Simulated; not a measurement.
**Single-point calculation, with input and output: GdRh**

GdRh (2 atoms in the cell), computed with DFT PBE, scalar-relativistic, plane waves, PAW, spin-polarised.

The structure was built on a prototype by a generator; it need not be a known phase. Figures and captions count atoms from 1; the log counts them from 0 in places.

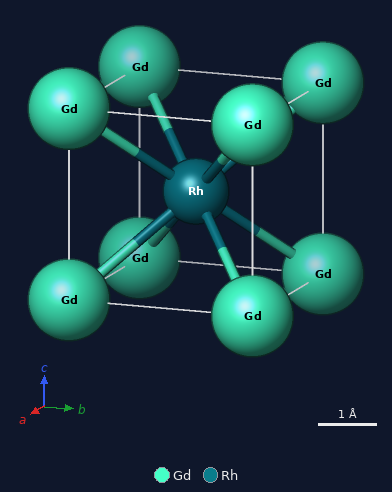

Fig. 1: The input geometry (ball-and-stick view of the cell of the calculation, seen slightly off an axis). An atom can appear more than once, as a periodic image.

**Input file**
```yaml
crystal:
  lattice:
    - [3.4464138, 0.0, 0.0]
    - [0.0, 3.4464138, 0.0]
    - [0.0, 0.0, 3.4464138]
  atoms:
    - { symbol: Gd, position: [0.0, 0.0, 0.0], spin: 7.0 }
    - { symbol: Rh, position: [0.5, 0.5, 0.5] }
basis:
  ecutwfc: 420
kpoints:
  mp_grid: { grid: [6, 6, 6] }
hamiltonian:
  xc: pbe
scf:
  occupations: { method: gaussian, width: 0.1 }
  lower_state_search: "off"
output:
  forces: true
  stress: true
  eigenvalues: true
  populations: true
  hubbard: { sites: [{ species: Gd, l: f }] }
magnetization:
  spin_polarized: true
```

Machine: 8 threads of Intel Xeon (Granite Rapids), 32 GiB of memory available, shared host.

Launched with:
```bash
dft run input.yaml --threads 8 --pin off --max-ram 14336MiB --backend cpu --events-out ev --progress --plain --runs-dir out
```

**What the program printed**
```
Gd: projections on atomic orbitals take those of the free atom [Kr 4d10] 4f7 5s2 5p6 5d1 6s2, of charge +0.00 (hamiltonian.pseudopotentials.projection_atoms); the dataset's partial waves leave at most 2.5e-4 of an orbital's norm unspanned inside its sphere
Engine: dft, x86_64-unknown-linux-gnu
Pseudopotentials: kind: paw
Pseudopotential: Gd, paw, valence charge 18, recommended cutoff 420 eV (normal), Gd.paw
Pseudopotential: Rh, paw, valence charge 17, recommended cutoff 420 eV (normal), Rh.paw
Functional definition: PBE
  parameter kappa = 0.804
  parameter beta = 0.06672455060314922
  exchange = pbe_x(kappa = kappa, mu = beta*pi^2/3)
  correlation = pbe_c(beta = beta)
Crystal: 2 atoms, lattice volume = 40.936 Å³
Basis set: ecut = 420 eV, 799 PW (Γ), exchange–correlation on 48×48×48 points (8 copies of the dense FFT grid, shifted against one another)
Bands: 26, of which v1, the nominal top of the filled ones, is band 18 counted from 1 (17 counted from 0)
Symmetry: 48 space group operations
Space group: Pm-3m (ITA 221), of the structure as read, at distance tolerance 3.4e-5 Å
Magnetic group: BNS 221.92 (UNI 1594), of the structure as read, at distance tolerance 3.4e-5 Å
k-points: 20 of 216
Non-local potential: Gd, projectors of the file, l = 0: 3, l = 1: 2, l = 2: 2, l = 3: 3
Non-local potential: Rh, projectors of the file, l = 0: 3, l = 1: 2, l = 2: 2, l = 3: 1
PAW form: soft (Blöchl's): semilocal exchange-correlation on the pseudo side does not see the compensation charge
PAW one-centre angular grid: Gd, 590 points (default); XC on 64 Gauss nodes
PAW one-centre angular grid: Rh, 590 points (default); XC on 64 Gauss nodes
Initial density: superposition of atomic densities (chi_scale 0.1, normalization cell, long waves kept (reshape's long-wave potential 0.00 eV rms))
Starting moments: Σ|m| = 7 μB on 1 of 2 sites
Initial wavefunctions: pseudopotential atomic-orbital guess
Functional: x = pbe(κ = 0.804, μ = 0.2195149727645171), c = pbe(β = 0.06672455060314922)
SCF iter   1: F=—  HF=-15750.230616 eV  |F-HF|=—  |Δ(HF+E_count)|=         —  Δρ=7.18e-1 (↑3.32e-1 ↓7.18e-1)  dr2=5.78e2  dr2_m=2.18e1  M=1.517 μB ∫|m|=1.517 μB  β_m=0.03  ethr=3.10e-3  ⟨swp⟩=5.2  Hψ=3837  notcnv=0
Mixer restart at iter 1: flushing history
preconditioner: auto → Kerker (q_TF=auto, 2.658 Å⁻¹)  [metal: Δε(μ)=0.018 eV  Ē_g=9.879 eV  σ=0.100 eV  W_gap=0.10  n_scr=18 (ndim 8)  ℏωp=29.0 eV  f_vac=0.000  D(μ)=3.94/eV (n_scr^D=56)]
spin=Collinear: Kerker preconditioning applied to the charge; magnetization (m = ρ↑ − ρ↓) channel mixes plain (no charge-response kernel on spin).
SCF iter   2: F=—  HF=-15739.628433 eV  |F-HF|=—  |Δ(HF+E_count)|=    1.06e1  Δρ=2.66e-1 (↑2.66e-1 ↓1.94e-1)  dr2=1.22e2  dr2_m=4.19e0  M=5.529 μB ∫|m|=5.625 μB  β_m=0.09  ethr=3.10e-3  ⟨swp⟩=3.0  Hψ=2086  notcnv=0  defer=75
Mixer restart at iter 2: flushing history
SCF iter   3: F=—  HF=-15736.318004 eV  |F-HF|=—  |Δ(HF+E_count)|=    3.31e0  Δρ=2.67e-1 (↑1.98e-1 ↓2.67e-1)  dr2=1.33e1  dr2_m=1.82e1  M=7.236 μB ∫|m|=7.721 μB  β_m=0.23  ethr=3.10e-3  ⟨swp⟩=3.5  Hψ=2296  notcnv=0  defer=58
Mixer restart at iter 3: flushing history
SCF iter   4: F=—  HF=-15735.266633 eV  |F-HF|=—  |Δ(HF+E_count)|=    1.05e0  Δρ=2.14e-1 (↑1.57e-1 ↓2.14e-1)  dr2=8.60e0  dr2_m=1.15e1  M=7.153 μB ∫|m|=7.621 μB  β_m=0.39  ethr=3.10e-3  ⟨swp⟩=2.6  Hψ=2121  notcnv=0  defer=45
Mixer restart at iter 4: flushing history
SCF iter   5: F=—  HF=-15733.893666 eV  |F-HF|=—  |Δ(HF+E_count)|=    1.37e0  Δρ=1.42e-1 (↑1.00e-1 ↓1.42e-1)  dr2=4.09e0  dr2_m=4.84e0  M=7.022 μB ∫|m|=7.499 μB  β_m=0.73  ethr=3.10e-3  ⟨swp⟩=2.2  Hψ=1954  notcnv=0  defer=50
Mixer restart at iter 5: flushing history
SCF iter   6: F=—  HF=-15732.715288 eV  |F-HF|=—  |Δ(HF+E_count)|=    1.18e0  Δρ=5.28e-2 (↑3.07e-2 ↓5.28e-2)  dr2=7.01e-1  dr2_m=5.31e-1  M=6.822 μB ∫|m|=7.309 μB  β_m=0.30  ethr=3.10e-3  ⟨swp⟩=2.4  Hψ=2128  notcnv=0  defer=53
Mixer restart at iter 6: flushing history
spin-set hold released at iteration 6 (site moments contracting): the magnetisation degrees of freedom join the quasi-Newton model from the next iteration; the mixer history was flushed
SCF iter   7: F=—  HF=-15734.640557 eV  |F-HF|=—  |Δ(HF+E_count)|=    1.93e0  Δρ=4.02e-2 (↑2.22e-2 ↓4.02e-2)  dr2=9.69e-2  dr2_m=3.44e-1  M=6.893 μB ∫|m|=7.302 μB  β_m=0.65  ethr=2.00e-3  ⟨swp⟩=2.0  Hψ=1895  notcnv=0  defer=53
SCF iter   8: F=—  HF=-15736.856635 eV  |F-HF|=—  |Δ(HF+E_count)|=    2.22e0  Δρ=3.50e-2 (↑3.50e-2 ↓3.07e-2)  dr2=2.47e0  dr2_m=1.02e-2  M=6.875 μB ∫|m|=7.324 μB  β_m=0.53  ethr=2.77e-4  ⟨swp⟩=2.8  Hψ=2311  notcnv=0  defer=55
SCF iter   9: F=—  HF=-15736.602876 eV  |F-HF|=—  |Δ(HF+E_count)|=   2.54e-1  Δρ=6.01e-3 (↑5.97e-3 ↓6.01e-3)  dr2=6.93e-2  dr2_m=3.50e-4  M=6.926 μB ∫|m|=7.282 μB  β_m=0.50  ethr=2.77e-4  ⟨swp⟩=2.3  Hψ=2271  notcnv=0  defer=51
SCF iter  10: F=—  HF=-15736.592352 eV  |F-HF|=—  |Δ(HF+E_count)|=   1.05e-2  Δρ=2.22e-3 (↑1.79e-3 ↓2.22e-3)  dr2=6.23e-3  dr2_m=1.60e-4  M=6.888 μB ∫|m|=7.266 μB  β_m=0.70  ethr=1.98e-4  ⟨swp⟩=2.1  Hψ=1522  notcnv=0  defer=52
SCF iter  11: F=—  HF=-15736.589742 eV  |F-HF|=—  |Δ(HF+E_count)|=   2.61e-3  Δρ=5.31e-4 (↑4.91e-4 ↓5.31e-4)  dr2=3.36e-4  dr2_m=2.87e-5  M=6.865 μB ∫|m|=7.249 μB  β_m=0.83  ethr=1.78e-5  ⟨swp⟩=2.4  Hψ=1704  notcnv=0  defer=52
SCF iter  12: F=—  HF=-15736.589982 eV  |F-HF|=—  |Δ(HF+E_count)|=   2.40e-4  Δρ=4.69e-4 (↑2.81e-4 ↓4.69e-4)  dr2=9.76e-5  dr2_m=2.05e-5  M=6.858 μB ∫|m|=7.245 μB  β_m=0.92  ethr=9.61e-7  ⟨swp⟩=2.1  Hψ=1514  notcnv=0  defer=52
SCF iter  13: F=—  HF=-15736.590037 eV  |F-HF|=—  |Δ(HF+E_count)|=   5.51e-5  Δρ=1.19e-4 (↑6.68e-5 ↓1.19e-4)  dr2=7.80e-6  dr2_m=2.06e-6  M=6.855 μB ∫|m|=7.244 μB  β_m=0.96  ethr=2.79e-7  ⟨swp⟩=2.4  Hψ=1508  notcnv=0  defer=52
SCF iter  14: F=—  HF=-15736.590041 eV  |F-HF|=—  |Δ(HF+E_count)|=   3.52e-6  Δρ=4.83e-5 (↑4.83e-5 ↓3.10e-5)  dr2=3.29e-7  dr2_m=5.21e-7  M=6.852 μB ∫|m|=7.245 μB  β_m=0.98  ethr=2.23e-8  ⟨swp⟩=2.1  Hψ=1531  notcnv=0  defer=52
SCF iter  15: F=—  HF=-15736.590041 eV  |F-HF|=—  |Δ(HF+E_count)|=   6.03e-7  Δρ=2.37e-5 (↑1.86e-5 ↓2.37e-5)  dr2=2.57e-8  dr2_m=1.63e-7  M=6.851 μB ∫|m|=7.246 μB  β_m=0.99  ethr=2.86e-10  ⟨swp⟩=10.2  Hψ=5093  notcnv=0
SCF iter  16: F=—  HF=-15736.590041 eV  |F-HF|=—  |Δ(HF+E_count)|=   2.56e-7  Δρ=1.51e-5 (↑1.51e-5 ↓9.11e-6)  dr2=2.06e-7  dr2_m=2.52e-8  M=6.850 μB ∫|m|=7.247 μB  β_m=0.99  ethr=7.35e-11  ⟨swp⟩=4.5  Hψ=3459  notcnv=0
SCF iter  17: F=-15736.590041 eV  HF=-15736.590041 eV  |F-HF|=9.25e-9  |Δ(HF+E_count)|=  5.75e-10  Δρ=2.60e-6 (↑2.60e-6 ↓2.03e-6)  dr2=9.14e-9  dr2_m=3.84e-10  M=6.850 μB ∫|m|=7.247 μB  ethr=7.35e-11  ⟨swp⟩=2.5  Hψ=3444  notcnv=0
SCF 1 converged in 17 iterations: F = -15736.590041 eV  dr2 = 9.14e-9
  greatest PAW one-centre occupation: 1.000 electrons in one spin orbital (limit 2), on the Rh atom at site 1 (counted from 0), in its partial waves of l = 0
```

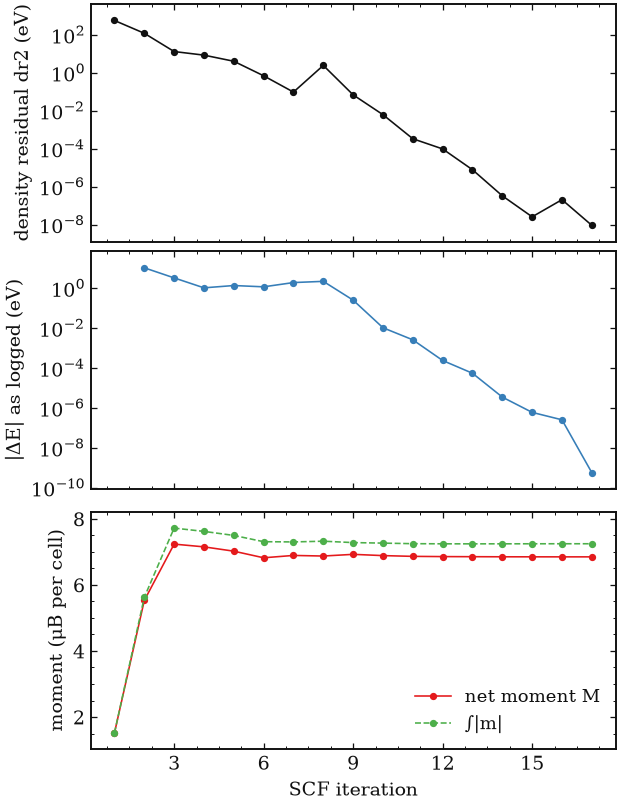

Fig. 2: Convergence of the self-consistent field: density residual dr2, size of the energy change and magnetic moment against the SCF iteration. The residual falls unevenly and jumps up by a factor of two or more 2 times on the way down. The net moment goes from 1.5 to 6.8 μB per cell.

```
SCF converged after 17 iterations
Magnetization: 6.8500 μB (20.9250 up, 14.0750 down)
Absolute magnetization: 7.2471 μB (∫|ρ↑−ρ↓|, with the PAW one-centre terms)
Spin contamination: 0.1714 ħ² per cell (⟨S²⟩ above its minimum at these occupations)
Per-site moments (μB) at R_I (Å): [(6.941872321225663, 1.2311812848857204), (-0.19531316433397128, 1.2311812848857204)]
Free energy (F): -15736.590041 eV
Harris-Foulkes:  -15736.590041 eV  (|F-HF|=9.25e-9)
Internal energy: -15736.577026 eV  (E = F + TS)
E sigma→0 (E₀):  -15736.583534 eV
Entropy (-TS):   -0.013016 eV (-6.508 meV/atom)
Fermi energy:    17.373237 eV
--- Per-component energies (eV) ---
  E_band       = -90.598098
  E_kinetic    = 980.064766
  E_local      = -3614.651167  (includes V_loc(G=0)·N_el)
  E_nonlocal   = 647.304835
  E_hartree    = 1403.848853
  E_xc         = -456.183385
  E_vxc        = -532.783609  (∫ρ·V_xc dr)
  E_paw        = -10038.220171  (= ΣΔE_a)
  E_vpaw       = -378.233387  (= ΣTr[D̂ρ^β])
  E_aug_tail   = 0.000894  (compensation charges beyond the density's cutoff)
  E_ewald      = -4658.741650
  E_smearing   = -0.013016  (= −TS)
  E_closure    = -0.000000  (closes the sum)
  Σ components = -15736.590041   (vs F -15736.590041, Δ=0.00e0)
--- Forces (eV/Å), atoms counted from 1 ---
  atom   1  Gd    -0.00000000    -0.00000000     0.00000000
  atom   2  Rh     0.00000000     0.00000000    -0.00000000
  max |Σ_I F_I| component: 3.33e-29 eV/Å
--- Stress (GPa, compression-positive) ---
        1.385479       0.000000       0.000000
        0.000000       1.385479       0.000000
        0.000000       0.000000       1.385479
  P = ⅓ Tr σ = 1.3855 GPa (13.855 kbar)
--- Band table (eV; the first three rows and the last of 40) ---
  k-point 0 ↑: bands = ["-60.4846", "-28.3963", "-28.3963", "-28.3963", "-27.2491", "-4.4517", "-4.4517", "-4.4517", "11.5252", "13.2860", "13.2860", "13.2860", "13.3224", "13.3224", "13.3224", "13.3661", "13.5361", "13.5361", "15.7528", "15.7528", "15.7528", "19.4000", "19.4000", "23.3928", "23.3928", "23.3928"]
  k-point 1 ↑: bands = ["-60.4843", "-28.4093", "-28.3957", "-28.3957", "-27.2321", "-4.6177", "-4.4427", "-4.4427", "12.0664", "13.1469", "13.2765", "13.2812", "13.2812", "13.3268", "13.3268", "13.3339", "13.8890", "13.9163", "15.7560", "15.7560", "15.8776", "18.9835", "19.5422", "21.7990", "21.7990", "23.1679"]
  k-point 2 ↑: bands = ["-60.4837", "-28.4344", "-28.3944", "-28.3944", "-27.1988", "-4.9330", "-4.4245", "-4.4245", "13.0504", "13.1997", "13.2502", "13.2502", "13.2756", "13.3603", "13.3603", "13.4587", "14.5412", "14.6289", "15.7930", "15.7930", "16.1363", "18.0413", "19.0071", "20.1519", "20.1519", "22.7143"]
  k-point 19 ↓: bands = ["-60.6184", "-28.5614", "-28.5614", "-28.5614", "-24.0651", "-2.7790", "-2.7790", "-2.7790", "15.2650", "15.2650", "15.2650", "16.5520", "16.5520", "16.5520", "16.6432", "16.6432", "18.0761", "18.4417", "18.4417", "18.4417", "18.6015", "18.6015", "18.6015", "22.8991", "25.8307", "25.8307"]
--- Löwdin populations: 2 sites ---
  site symbol       q [e]    m [muB]
     0     Gd     17.8776     7.0537
     1     Rh     17.0421    -0.2022
  spilling = 0.002293 (of n_electrons = 35.000000)
--- Occupation matrices: 1 shell (Löwdin-built; ε = 2.00e-2, provisional) ---
  Gd0 f_4F: site group Oh (m-3m)
  Gd0 f_4F up     Tr n = 6.9923  λ = 0.998 0.998 0.998 0.999 0.999 0.999 0.999  [7× z3 0.14 (T1u 0.43) T1u(0.43)]
  Gd0 f_4F dn     Tr n = 0.1414  λ = 0.016 0.016 0.016 0.020 0.020 0.020 0.033  [7× z3 0.14 (T1u 0.43) T1u(0.43)]
  Tr n, λ and their labels are of the run-group-symmetrised matrices; stabiliser: 48 of 96 elements of G0×{1,Θ} (closed), max defect 4.2e-15 at τ = 4.2e-3
```

**File populations.tsv**
```
# site	symbol	l	j	q_up	q_dn
# orbitals = lowdin
# n_electrons = 35.000000
# spilling = 0.002293
# projection_atom_Gd: [Kr 4d10] 4f7 5s2 5p6 5d1 6s2
0	Gd	0_5S	-	0.975658	0.978566
0	Gd	0_6S	-	0.332546	0.308523
0	Gd	1_5P	-	2.982123	2.970883
0	Gd	2_5D	-	1.183047	1.012627
0	Gd	3_4F	-	6.992266	0.141380
1	Rh	0_4S	-	0.990014	0.989743
1	Rh	0_5S	-	0.332310	0.364630
1	Rh	1_4P	-	2.987349	2.985668
1	Rh	2_4D	-	4.110320	4.282108
```

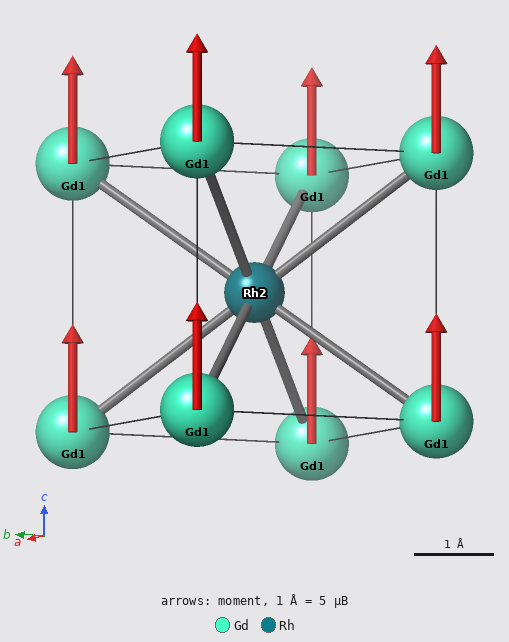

Fig. 3: Magnetic moments of the sites as red arrows (ball-and-stick view of the cell of the calculation, seen at an oblique angle; atoms are numbered from 1 in the order of the input); small moments hardly show. The run is collinear, so the axis drawn is arbitrary. Site moments: Gd1 (6.94 μB); Rh2 (−0.20 μB). They are counted near the atoms and needn't add up to the moment of the cell.

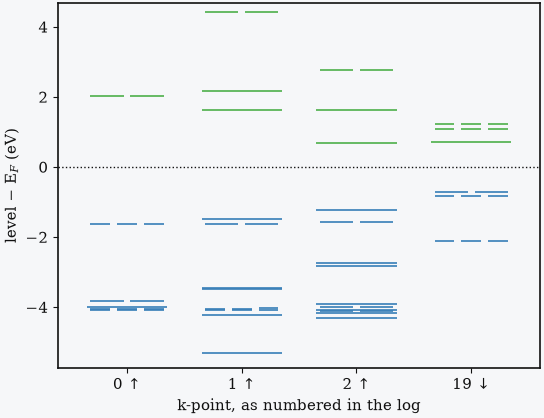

Fig. 4: Kohn–Sham levels near the Fermi level (dotted) at the few k-points that the log prints; levels within 0.02 eV of each other stand side by side. The system is metallic on the full mesh.

**Results in brief**

| quantity | value |
| --- | --- |
| outcome | converged |
| space group (tolerance 0.01 Å) | Pm-3m (221) |
| electrons treated | 35 |
| free energy | −15736.5900 eV |
| Fermi energy | 17.373 eV |
| gap on the k-point mesh | none (metallic) |
| net moment of the cell | 6.85 μB |
| integrated absolute moment | 7.25 μB |
| pressure | 1.39 GPa |
| largest force (length of the vector) | under 0.001 eV/Å |
| wall time | 0.7 s (CPU time 3 s) |
| peak memory | 0.43 GiB |

**Notes**

The electronic state found may not be the lowest one.
